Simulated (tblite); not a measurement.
**Geometry relaxation of C5H13F2NSi (part 1 of 4)**

The run: geometry relaxation of C5H13F2NSi. Method and program: GFN2-xTB geometry optimisation, gas phase (tblite 0.8.0).

It belongs to a series of runs on one base structure; here: H on C replaced by CHF2.

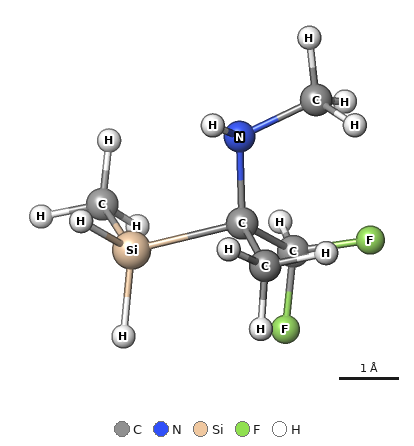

The starting structure (ball-and-stick view, seen at an oblique angle). Bond lengths as drawn: C–C 1.54 to 1.55 Å, C–F 1.36 Å, C–H 1.09 to 1.10 Å, C–N 1.46 to 1.51 Å, C–Si 1.85 to 2.00 Å, H–N 1.01 Å and H–Si 1.49 Å.

Summary

- outcome: converged
- total energy: −855.6628 eV
- hardware: 1 CPU thread, shared host
- wall time: 0.91 s
- peak memory: 0.18 GiB

Input file
```
{"job": {"kind": "relax", "xc": "GFN2-xTB", "basis": "xTB"}, "charge": 0, "multiplicity": 1}
C     -2.058200     0.551800     1.194100
N     -1.083500     0.804400     0.141100
C     -0.180800    -0.372200    -0.141900
C     -0.945000    -1.400700    -1.015900
Si     1.300700     0.420000    -1.227500
C      2.291600     1.602100    -0.211800
C      0.461600    -1.067100     1.078700
F      1.332400    -2.032300     0.682100
F     -0.484200    -1.716900     1.815900
H     -2.717300     1.432700     1.290800
H     -2.710600    -0.303600     0.966400
H     -1.596200     0.407700     2.171700
H     -1.575000     1.075800    -0.693400
H     -1.376100    -0.954500    -1.908100
H     -1.761300    -1.870400    -0.443500
H     -0.277800    -2.208300    -1.331000
H      0.689300     1.131300    -2.390300
H      2.156600    -0.678900    -1.757900
H      3.083400     2.073400    -0.802300
H      2.782100     1.093300     0.636700
H      1.665000     2.407300     0.201800
H      0.992700    -0.375500     1.743500
```

The first line tells a small driver script what to run in tblite; the rest is the geometry in Å.

Launched with:
```bash
OMP_NUM_THREADS=1 python <driver script> task.json out
```

Log
```
step      E/eV     max force
  0    -855.33975    2.060
  1    -855.47905    0.914
  2    -855.52103    0.633
  3    -855.55125    0.376
  4    -855.56723    0.360
  5    -855.58178    0.326
  6    -855.59249    0.271
  7    -855.60140    0.217
  8    -855.60632    0.170
  9    -855.60973    0.179
 10    -855.61333    0.203
 11    -855.61764    0.191
 12    -855.62203    0.150
 13    -855.62571    0.141
 14    -855.62861    0.158
 15    -855.63125    0.143
 16    -855.63363    0.105
 17    -855.63552    0.097
 18    -855.63710    0.086
 19    -855.63863    0.107
 20    -855.64028    0.102
 21    -855.64204    0.097
 22    -855.64369    0.098
 23    -855.64508    0.077
 24    -855.64629    0.094
 25    -855.64747    0.092
 26    -855.64863    0.089
 27    -855.64971    0.075
 28    -855.65066    0.073
 29    -855.65150    0.072
 30    -855.65224    0.063
 31    -855.65286    0.065
 32    -855.65332    0.043
 33    -855.65363    0.037
 34    -855.65386    0.031
 35    -855.65406    0.038
 36    -855.65425    0.037
 37    -855.65446    0.034
 38    -855.65474    0.040
 39    -855.65503    0.035
 40    -855.65531    0.037
 41    -855.65557    0.039
 42    -855.65580    0.035
 43    -855.65604    0.033
 44    -855.65632    0.037
 45    -855.65662    0.046
 46    -855.65689    0.046
 47    -855.65714    0.038
 48    -855.65737    0.028
 49    -855.65760    0.033
 50    -855.65787    0.035
 51    -855.65818    0.039
 52    -855.65843    0.033
 53    -855.65860    0.034
 54    -855.65871    0.025
 55    -855.65880    0.024
 56    -855.65891    0.026
 57    -855.65904    0.026
 58    -855.65918    0.024
 59    -855.65933    0.031
 60    -855.65953    0.033
 61    -855.65973    0.033
 62    -855.65992    0.032
 63    -855.66006    0.024
 64    -855.66017    0.022
 65    -855.66026    0.022
 66    -855.66036    0.020
 67    -855.66046    0.028
 68    -855.66058    0.033
 69    -855.66072    0.028
 70    -855.66087    0.032
 71    -855.66099    0.027
 72    -855.66111    0.027
 73    -855.66122    0.032
 74    -855.66134    0.020
 75    -855.66142    0.016
 76    -855.66147    0.016
 77    -855.66154    0.023
 78    -855.66159    0.022
 79    -855.66164    0.013
 80    -855.66168    0.016
 81    -855.66172    0.019
 82    -855.66179    0.024
 83    -855.66185    0.023
 84    -855.66189    0.015
 85    -855.66193    0.016
 86    -855.66197    0.019
 87    -855.66203    0.023
 88    -855.66208    0.020
 89    -855.66211    0.012
 90    -855.66214    0.013
 91    -855.66217    0.016
 92    -855.66221    0.021
 93    -855.66227    0.018
 94    -855.66231    0.013
 95    -855.66235    0.013
 96    -855.66239    0.016
 97    -855.66244    0.017
 98    -855.66249    0.017
 99    -855.66255    0.019
100    -855.66260    0.022
101    -855.66267    0.029
102    -855.66274    0.023
103    -855.66278    0.010
```

Trajectory as extended XYZ (Å, eV, eV/Å), 37 of the 104 frames kept, from step=0 to step=103
```
22
Properties=species:S:1:pos:R:3:forces:R:3 step=0 energy=-855.33975
C    -2.0582    0.5518    1.1941   -0.6620   0.4710  -0.0980
N    -1.0835    0.8044    0.1411    1.1750  -0.9820   1.3780
C    -0.1808   -0.3722   -0.1419    0.0800   0.7520  -1.5500
C    -0.9450   -1.4007   -1.0159    0.1220  -0.5380   0.6420
Si    1.3007    0.4200   -1.2275   -0.9820  -1.0280  -0.6090
C     2.2916    1.6021   -0.2118    0.6550   0.7930   1.0200
C     0.4616   -1.0671    1.0787   -1.0450   0.4140  -0.5430
F     1.3324   -2.0323    0.6821   -0.1170   0.2800  -0.0350
F    -0.4842   -1.7169    1.8159    0.2290  -0.1210   0.1110
H    -2.7173    1.4327    1.2908    0.2860  -0.2060  -0.1330
H    -2.7106   -0.3036    0.9664    0.0910  -0.0230   0.1840
H    -1.5962    0.4077    2.1717    0.1520  -0.0730  -0.2460
H    -1.5750    1.0758   -0.6934    0.0540  -0.1790  -0.3460
H    -1.3761   -0.9545   -1.9081    0.1380   0.1940   0.0890
H    -1.7613   -1.8704   -0.4435    0.2390   0.1860  -0.1280
H    -0.2778   -2.2083   -1.3310   -0.0440   0.1850   0.0640
H     0.6893    1.1313   -2.3903    0.0650  -0.2340   0.3660
H     2.1566   -0.6789   -1.7579   -0.2520   0.2440   0.1640
H     3.0834    2.0734   -0.8023   -0.2250  -0.1280   0.1470
H     2.7821    1.0933    0.6367   -0.1990   0.2950  -0.3730
H     1.6650    2.4073    0.2018    0.2690  -0.3210  -0.1290
H     0.9927   -0.3755    1.7435   -0.0320   0.0190   0.0250
22
Properties=species:S:1:pos:R:3:forces:R:3 step=3 energy=-855.55125
C    -2.0703    0.5547    1.1945    0.1520  -0.0720  -0.0620
N    -1.0505    0.7787    0.1709    0.0510   0.0010   0.0820
C    -0.1806   -0.3573   -0.1938   -0.0810  -0.2030   0.3060
C    -0.9417   -1.4126   -1.0059   -0.0130  -0.0240  -0.0880
Si    1.2732    0.3942   -1.2390    0.1650   0.1890   0.1670
C     2.2992    1.6124   -0.1943   -0.1840  -0.1960  -0.1570
C     0.4240   -1.0422    1.0501    0.0630   0.0250  -0.0540
F     1.3187   -2.0079    0.6772   -0.1080   0.2460  -0.1860
F    -0.4759   -1.7197    1.8154   -0.0740   0.0910  -0.1640
H    -2.7073    1.4350    1.2800    0.1230   0.0480  -0.1560
H    -2.7094   -0.3062    0.9771   -0.0580  -0.0700   0.0740
H    -1.5919    0.4039    2.1582    0.0420  -0.0520   0.0550
H    -1.5458    1.0574   -0.6769    0.2680  -0.0140   0.0860
H    -1.3653   -0.9499   -1.8952    0.0070   0.0280  -0.0350
H    -1.7547   -1.8643   -0.4409    0.0140   0.0110   0.1170
H    -0.2745   -2.2047   -1.3275    0.0940  -0.0700   0.0200
H     0.6887    1.1191   -2.3735   -0.1170  -0.0480   0.0240
H     2.1430   -0.6704   -1.7499   -0.0780  -0.0610   0.0310
H     3.0767    2.0702   -0.7972   -0.0360  -0.0200  -0.0060
H     2.7805    1.1034    0.6320    0.0500   0.0170   0.0870
H     1.6726    2.4019    0.2027   -0.0140   0.0450   0.0730
H     0.9806   -0.3762    1.7349   -0.2650   0.1300  -0.2120
22
Properties=species:S:1:pos:R:3:forces:R:3 step=6 energy=-855.59249
C    -2.0617    0.5466    1.1934   -0.0070  -0.0040   0.0660
N    -1.0310    0.7681    0.1889    0.0060  -0.0090  -0.0130
C    -0.1851   -0.3679   -0.1911    0.0590   0.0700  -0.0640
C    -0.9413   -1.4198   -1.0094    0.0070   0.0000   0.0440
Si    1.2723    0.3969   -1.2275   -0.0880  -0.0950  -0.0080
C     2.2889    1.6033   -0.1952    0.1040   0.1420   0.1810
C     0.4118   -1.0312    1.0343    0.0290  -0.1250   0.0960
F     1.3080   -1.9757    0.6518    0.2040  -0.1070  -0.1160
F    -0.4835   -1.7131    1.7982   -0.1230  -0.0530  -0.0450
H    -2.6872    1.4398    1.2572    0.1190  -0.0510  -0.0610
H    -2.7134   -0.3131    0.9898    0.0370   0.0260  -0.0010
H    -1.5866    0.3967    2.1589   -0.0160  -0.0100   0.1040
H    -1.5024    1.0511   -0.6615    0.0240   0.1980  -0.1370
H    -1.3600   -0.9460   -1.8938   -0.0310  -0.0460  -0.0660
H    -1.7502   -1.8616   -0.4280    0.0190  -0.0340  -0.0190
H    -0.2640   -2.2103   -1.3233   -0.0330  -0.0020   0.0170
H     0.6741    1.1082   -2.3628   -0.1080  -0.0150   0.0170
H     2.1281   -0.6743   -1.7427   -0.0300  -0.0720   0.0150
H     3.0676    2.0650   -0.7958   -0.0560  -0.0390  -0.0380
H     2.7835    1.1102    0.6373   -0.0200  -0.0130   0.0000
H     1.6748    2.4022    0.2102   -0.0300  -0.0230   0.0160
H     0.9471   -0.3556    1.7103   -0.0670   0.2620   0.0130
22
Properties=species:S:1:pos:R:3:forces:R:3 step=9 energy=-855.60973
C    -2.0545    0.5415    1.1975    0.0410   0.0210  -0.0280
N    -1.0237    0.7644    0.1922    0.0110   0.0100  -0.0510
C    -0.1829   -0.3701   -0.1928   -0.0100  -0.0150  -0.0730
C    -0.9409   -1.4217   -1.0095   -0.0070   0.0030  -0.0190
Si    1.2685    0.3937   -1.2215    0.0330   0.0090  -0.0290
C     2.2887    1.6067   -0.1845   -0.0460  -0.0420  -0.0250
C     0.4119   -1.0359    1.0334   -0.0010   0.0560  -0.0810
F     1.3212   -1.9682    0.6336    0.0330   0.0450   0.1700
F    -0.4960   -1.7167    1.7837    0.1120  -0.0870  -0.0530
H    -2.6675    1.4393    1.2417   -0.0090   0.0320   0.0410
H    -2.7112   -0.3141    0.9952    0.0460   0.0130  -0.0170
H    -1.5865    0.3929    2.1696   -0.0250   0.0230  -0.0050
H    -1.4784    1.0697   -0.6640    0.0140   0.1190   0.0520
H    -1.3605   -0.9513   -1.8983   -0.0080  -0.0780   0.0140
H    -1.7465   -1.8642   -0.4242    0.0010  -0.0170  -0.0390
H    -0.2629   -2.2133   -1.3196   -0.0350   0.0040   0.0020
H     0.6553    1.1011   -2.3553   -0.0560  -0.0250   0.0520
H     2.1177   -0.6841   -1.7376   -0.0260  -0.0270   0.0150
H     3.0590    2.0598   -0.7997   -0.0110   0.0090  -0.0050
H     2.7848    1.1108    0.6431    0.0110  -0.0090   0.0350
H     1.6712    2.4026    0.2174   -0.0240   0.0140   0.0370
H     0.9228   -0.3237    1.6988   -0.0430  -0.0580   0.0060
22
Properties=species:S:1:pos:R:3:forces:R:3 step=11 energy=-855.61764
C    -2.0479    0.5419    1.1975    0.0310   0.0430  -0.0640
N    -1.0191    0.7635    0.1886    0.0440   0.0550   0.0320
C    -0.1818   -0.3705   -0.2031   -0.0510  -0.0700   0.1130
C    -0.9414   -1.4224   -1.0104   -0.0320  -0.0530  -0.0580
Si    1.2681    0.3909   -1.2226    0.0900   0.0780   0.0320
C     2.2863    1.6069   -0.1787   -0.0670  -0.0760  -0.0720
C     0.4122   -1.0345    1.0267    0.0110   0.0320  -0.0210
F     1.3345   -1.9627    0.6417    0.0000   0.1360   0.1340
F    -0.4919   -1.7286    1.7718    0.1060  -0.0220  -0.0730
H    -2.6582    1.4412    1.2387   -0.0350   0.0380   0.0460
H    -2.7046   -0.3125    0.9955    0.0200  -0.0050  -0.0270
H    -1.5893    0.3937    2.1753    0.0240   0.0260  -0.0660
H    -1.4671    1.0936   -0.6625    0.0130   0.0480   0.0880
H    -1.3623   -0.9623   -1.9002   -0.0470  -0.0080  -0.0660
H    -1.7446   -1.8677   -0.4272   -0.0440  -0.0090   0.0230
H    -0.2668   -2.2142   -1.3177    0.0490  -0.0680  -0.0260
H     0.6399    1.0955   -2.3465   -0.0390   0.0070  -0.0010
H     2.1102   -0.6921   -1.7337    0.0070  -0.0290  -0.0090
H     3.0532    2.0579   -0.8023   -0.0350   0.0070   0.0590
H     2.7859    1.1099    0.6488   -0.0190   0.0290  -0.0280
H     1.6668    2.4036    0.2243    0.0240  -0.0430   0.0050
H     0.9075   -0.3117    1.6953   -0.0490  -0.1150  -0.0220
22
Properties=species:S:1:pos:R:3:forces:R:3 step=14 energy=-855.62861
C    -2.0374    0.5478    1.1926   -0.0380   0.0290   0.0170
N    -1.0050    0.7674    0.1895    0.0340   0.0200   0.0650
C    -0.1847   -0.3758   -0.2124   -0.0080  -0.0010   0.0120
C    -0.9458   -1.4307   -1.0175   -0.0190  -0.0310  -0.0110
Si    1.2711    0.3897   -1.2219   -0.0780  -0.0650  -0.0130
C     2.2779    1.6019   -0.1744    0.0180   0.0130   0.0020
C     0.4112   -1.0302    1.0159   -0.0090  -0.0520   0.0800
F     1.3597   -1.9387    0.6646    0.1290   0.0610  -0.0670
F    -0.4786   -1.7506    1.7477   -0.0900  -0.0350   0.0350
H    -2.6474    1.4480    1.2382   -0.0350   0.0070   0.0130
H    -2.6918   -0.3095    0.9921    0.0070   0.0310  -0.0580
H    -1.5887    0.3979    2.1746    0.0770   0.0140  -0.0540
H    -1.4454    1.1339   -0.6494    0.0340  -0.0180   0.0270
H    -1.3701   -0.9797   -1.9108   -0.0230   0.0030  -0.0390
H    -1.7469   -1.8741   -0.4289   -0.0320  -0.0070   0.0030
H    -0.2668   -2.2235   -1.3177    0.0150  -0.0290  -0.0170
H     0.6125    1.0875   -2.3329    0.0210   0.0250  -0.0270
H     2.0995   -0.7068   -1.7289    0.0270   0.0180  -0.0240
H     3.0404    2.0565   -0.7991    0.0100   0.0350   0.0350
H     2.7845    1.1118    0.6530   -0.0230  -0.0130  -0.0370
H     1.6626    2.3986    0.2347   -0.0160  -0.0480  -0.0180
H     0.8789   -0.3021    1.6900   -0.0010   0.0420   0.0750
22
Properties=species:S:1:pos:R:3:forces:R:3 step=17 energy=-855.63552
C    -2.0345    0.5556    1.1907    0.0220  -0.0090   0.0210
N    -0.9926    0.7726    0.1973   -0.0200  -0.0450  -0.0340
C    -0.1887   -0.3815   -0.2128    0.0130  -0.0030  -0.0070
C    -0.9513   -1.4392   -1.0234    0.0100   0.0470   0.0560
Si    1.2653    0.3829   -1.2231   -0.0150  -0.0160  -0.0310
C     2.2728    1.5976   -0.1752   -0.0040  -0.0070  -0.0140
C     0.4103   -1.0328    1.0194   -0.0030   0.0190   0.0020
F     1.3901   -1.9126    0.6727   -0.0040   0.0380  -0.0200
F    -0.4789   -1.7693    1.7369    0.0260  -0.0440   0.0060
H    -2.6474    1.4540    1.2410   -0.0010  -0.0060  -0.0040
H    -2.6834   -0.3032    0.9811   -0.0120   0.0350  -0.0280
H    -1.5774    0.4027    2.1666    0.0150  -0.0110   0.0400
H    -1.4274    1.1552   -0.6364    0.0490  -0.0150  -0.0350
H    -1.3775   -0.9906   -1.9213    0.0410  -0.0300   0.0730
H    -1.7531   -1.8792   -0.4305    0.0070  -0.0130  -0.0500
H    -0.2659   -2.2325   -1.3200   -0.0750   0.0580   0.0220
H     0.5999    1.0866   -2.3289    0.0450   0.0030  -0.0100
H     2.0974   -0.7124   -1.7300    0.0080   0.0400  -0.0250
H     3.0347    2.0614   -0.7920    0.0220   0.0260  -0.0200
H     2.7806    1.1101    0.6507    0.0010  -0.0650   0.0030
H     1.6567    2.3890    0.2386   -0.0690  -0.0070  -0.0060
H     0.8599   -0.2948    1.6976   -0.0570   0.0050   0.0620
22
Properties=species:S:1:pos:R:3:forces:R:3 step=20 energy=-855.64028
C    -2.0302    0.5597    1.1919    0.0210  -0.0090  -0.0290
N    -0.9871    0.7714    0.1990    0.0060   0.0460  -0.0080
C    -0.1894   -0.3848   -0.2113    0.0070   0.0210   0.0480
C    -0.9541   -1.4391   -1.0190   -0.0100  -0.0130   0.0110
Si    1.2606    0.3773   -1.2275    0.0760   0.0640   0.0230
C     2.2695    1.5943   -0.1775   -0.0180  -0.0150  -0.0060
C     0.4095   -1.0327    1.0239    0.0040   0.0270  -0.0050
F     1.4093   -1.8901    0.6746   -0.0480   0.0270   0.0390
F    -0.4750   -1.7875    1.7309    0.0870  -0.0240  -0.0430
H    -2.6471    1.4564    1.2429    0.0560  -0.0050   0.0030
H    -2.6803   -0.2941    0.9700   -0.0200  -0.0090   0.0360
H    -1.5681    0.4041    2.1663   -0.0520  -0.0220   0.0070
H    -1.4099    1.1654   -0.6345    0.0030  -0.0120  -0.0440
H    -1.3772   -0.9992   -1.9192    0.0010   0.0700   0.0030
H    -1.7579   -1.8847   -0.4371   -0.0370  -0.0080   0.0420
H    -0.2743   -2.2316   -1.3186    0.0330  -0.0310   0.0180
H     0.5995    1.0875   -2.3298    0.0180   0.0040  -0.0300
H     2.0985   -0.7099   -1.7358    0.0130   0.0030  -0.0390
H     3.0330    2.0680   -0.7888   -0.0480  -0.0220   0.0170
H     2.7769    1.0997    0.6472   -0.0280  -0.0110  -0.0410
H     1.6436    2.3795    0.2389   -0.0050  -0.0480  -0.0150
H     0.8397   -0.2903    1.7126   -0.0610  -0.0320   0.0110
```

Hardware used: one thread of Arm Neoverse V1. The machine was shared with other jobs.
